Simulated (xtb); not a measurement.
# C2H8AlBO (SMILES [BH2][AlH][CH2]OC) at GFN2-xTB

What is the vertical ionisation energy of C2H8AlBO at GFN2-xTB? 

The calculation is run with xtb 6.7.1.

19 further runs of the same task are left out: 19 set aside as unsound or not needed.

**1. Starting point**

C2H8AlBO: 13 atoms, total charge 0, spin state singlet. As SMILES, `[BH2][AlH][CH2]OC`. The coordinates come from a PBE0-D4/def2-TZVP relaxation. This is one conformer, not always the lowest.

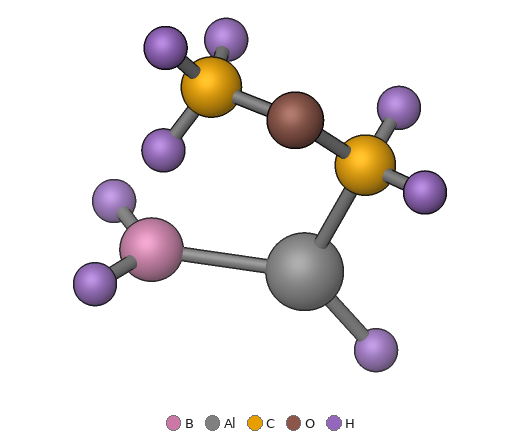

Viewed from a chosen angle; boron pink, aluminium grey, carbon amber, oxygen brown, hydrogen purple.

**2. Energy and gradient at GFN2-xTB**

input.xyz reads:

```xyz
13

B     -1.615300     0.918800    -0.336300
Al    -0.756000     0.244500     1.450000
C      1.035900    -0.560900     1.048800
O      1.571400    -0.101600    -0.193400
C      0.715400    -0.245100    -1.257100
H     -1.440200     2.024500    -0.774500
H     -2.329400     0.213700    -0.997800
H     -1.281400     0.204100     2.952400
H      0.965200    -1.662900     1.033700
H      1.787900    -0.320400     1.805300
H      1.236800     0.041200    -2.171800
H     -0.169000     0.465100    -1.190000
H      0.299100    -1.255700    -1.354500
```

Command:

```
$ xtb input.xyz --grad --gfn 2 | tee input.out
```

The log of the run:

```text
* xtb version 6.7.1
[...]
          :  # basis functions                  34          :
[...]
          :  # electrons                        28          :
[...]
          :  Hamiltonian                  GFN2-xTB          :
[...]
          :  net charge                          0          :
          :  unpaired electrons                  0          :
[...]
   *** convergence criteria satisfied after 16 iterations ***
[...]
         ::                     SUMMARY                     ::
         :::::::::::::::::::::::::::::::::::::::::::::::::::::
         :: total energy             -14.638773029567 Eh    ::
         :: gradient norm              0.034345179755 Eh/a0 ::
         :: HOMO-LUMO gap              2.280507318124 eV    ::
         ::.................................................::
         :: SCC energy               -14.768208217442 Eh    ::
         :: -> isotropic ES            0.052752873128 Eh    ::
         :: -> anisotropic ES          0.005354423386 Eh    ::
         :: -> anisotropic XC         -0.005839122111 Eh    ::
         :: -> dispersion             -0.006899908759 Eh    ::
         :: repulsion energy           0.129435187875 Eh    ::
         :: add. restraining           0.000000000000 Eh    ::
         :: total charge               0.000000000000 e     ::
         :::::::::::::::::::::::::::::::::::::::::::::::::::::
[...]
        14        2.0000           -0.3458071              -9.4099 (HOMO)
        15                         -0.2620000              -7.1294 (LUMO)
[...]
     #   Z          covCN         q      C6AA      α(0)
     1   5 B        2.757     0.132    19.333     7.357
     2  13 Al       2.603     0.271    96.360    20.065
     3   6 C        3.561    -0.057    22.541     6.923
     4   8 O        1.707    -0.293    18.867     5.865
     5   6 C        3.652     0.049    20.050     6.431
     6   1 H        0.926    -0.085     5.072     3.522
     7   1 H        0.926    -0.089     5.205     3.568
     8   1 H        0.869    -0.187     9.960     4.942
     9   1 H        0.923     0.029     2.607     2.525
    10   1 H        0.924     0.061     2.185     2.312
    11   1 H        0.924     0.061     2.184     2.311
    12   1 H        0.933     0.074     2.040     2.233
    13   1 H        0.924     0.034     2.532     2.488
[...]
     #   Z sym  total        # sym  WBO       # sym  WBO       # sym  WBO
 ---------------------------------------------------------------------------
     1   5 B    3.214 --     2 Al   1.012     7 H    0.918     6 H    0.910
                            12 H    0.105
     2  13 Al   3.202 --     1 B    1.012     3 C    0.917     8 H    0.883
     3   6 C    3.799 --     4 O    0.940     2 Al   0.917    10 H    0.917
                             9 H    0.910
     4   8 O    2.151 --     5 C    1.044     3 C    0.940
     5   6 C    3.964 --     4 O    1.044    11 H    0.968    13 H    0.966
                            12 H    0.838
     6   1 H    0.993 --     1 B    0.910
     7   1 H    0.992 --     1 B    0.918
     8   1 H    0.965 --     2 Al   0.883
     9   1 H    0.999 --     3 C    0.910
    10   1 H    0.996 --     3 C    0.917
[...]
molecular dipole:
                 x           y           z       tot (Debye)
 q only:       -0.229      -0.123      -0.456
   full:       -0.075      -0.292      -0.765       2.091
molecular quadrupole (traceless):
[...]
          | TOTAL ENERGY              -14.638773029567 Eh   |
          | GRADIENT NORM               0.034345179755 Eh/α |
          | HOMO-LUMO GAP               2.280507318124 eV   |
           -------------------------------------------------
[...]
```

Standard error:

```text
normal termination of xtb
```

It took 0.025 s on 1 thread of AMD EPYC 9R45 (Zen 5), shared host.

**3. The doublet cation, same level**

geom.xyz reads:

```xyz
13
start
B     -1.61530     0.91880    -0.33630
Al    -0.75600     0.24450     1.45000
C      1.03590    -0.56090     1.04880
O      1.57140    -0.10160    -0.19340
C      0.71540    -0.24510    -1.25710
H     -1.44020     2.02450    -0.77450
H     -2.32940     0.21370    -0.99780
H     -1.28140     0.20410     2.95240
H      0.96520    -1.66290     1.03370
H      1.78790    -0.32040     1.80530
H      1.23680     0.04120    -2.17180
H     -0.16900     0.46510    -1.19000
H      0.29910    -1.25570    -1.35450
```

Command:

```
$ xtb --grad -c 1 --uhf 1 --gfn 2 -- geom.xyz > xtb.out
```

The log of the run (excerpt; [...] marks lines left out):

```text
* xtb version 6.7.1
[...]
          :  # basis functions                  34          :
[...]
          :  # electrons                        27          :
[...]
          :  Hamiltonian                  GFN2-xTB          :
[...]
          :  net charge                          1          :
          :  unpaired electrons                  1          :
[...]
   *** convergence criteria satisfied after 20 iterations ***
[...]
         ::                     SUMMARY                     ::
         :::::::::::::::::::::::::::::::::::::::::::::::::::::
         :: total energy             -14.185882530552 Eh    ::
         :: gradient norm              0.060523110338 Eh/a0 ::
         :: HOMO-LUMO gap              2.070029742847 eV    ::
         ::.................................................::
         :: SCC energy               -14.315317718427 Eh    ::
         :: -> isotropic ES            0.131060905119 Eh    ::
         :: -> anisotropic ES         -0.008552832256 Eh    ::
         :: -> anisotropic XC         -0.005446188306 Eh    ::
         :: -> dispersion             -0.005557328521 Eh    ::
         :: repulsion energy           0.129435187875 Eh    ::
         :: add. restraining           0.000000000000 Eh    ::
         :: total charge               1.000000000000 e     ::
         :::::::::::::::::::::::::::::::::::::::::::::::::::::
[...]
        14        1.0003           -0.5595307             -15.2256 (HOMO)
        15                         -0.4834585             -13.1556 (LUMO)
[...]
molecular dipole:
                 x           y           z       tot (Debye)
 q only:       -0.755       0.107       0.132
   full:       -0.723       0.008       0.167       1.887
molecular quadrupole (traceless):
[...]
          | TOTAL ENERGY              -14.185882530552 Eh   |
          | GRADIENT NORM               0.060523110338 Eh/α |
          | HOMO-LUMO GAP               2.070029742847 eV   |
           -------------------------------------------------
[...]
```

Standard error:

```text
normal termination of xtb
```

It took 0.025 s on 1 thread of AMD EPYC 9R45 (Zen 5), shared host.

**4. What came out**

At GFN2-xTB:

| quantity | value |
| --- | --- |
| singlet C2H8AlBO: total energy | -14.63877 Eh |
| singlet C2H8AlBO: dipole moment | 2.09 D |
| singlet C2H8AlBO: HOMO energy | -9.41 eV |
| singlet C2H8AlBO: LUMO energy | -7.13 eV |
| singlet C2H8AlBO: HOMO–LUMO gap | 2.28 eV |
| singlet C2H8AlBO: dispersion energy | -18.12 kJ/mol |
| singlet C2H8AlBO: largest force on an atom | 1.133 eV/Å |
| singlet C2H8AlBO: mean polarisability (D4 model) | 70.5 bohr³ |
| doublet cation: total energy | -14.18588 Eh |
| doublet cation: HOMO energy (partly filled) | -15.23 eV |
| doublet cation: LUMO energy | -13.16 eV |
| doublet cation: dispersion energy | -14.59 kJ/mol |
| doublet cation: largest force on an atom | 1.749 eV/Å |
| doublet cation: mean polarisability (D4 model) | 64.1 bohr³ |
| vertical ionisation energy (to the doublet cation) | 12.324 eV |

**Reading.** Removing an electron at fixed nuclei costs 12.32 eV (284 kcal/mol). The largest force (singlet C2H8AlBO) is 1.13 eV/Å: the shape isn't a stationary point for this species at this level. No empirical shift is applied, and without it xTB methods put this difference several eV too high. Mulliken charges (singlet C2H8AlBO) run from -0.29 on O4 to +0.27 on Al2.
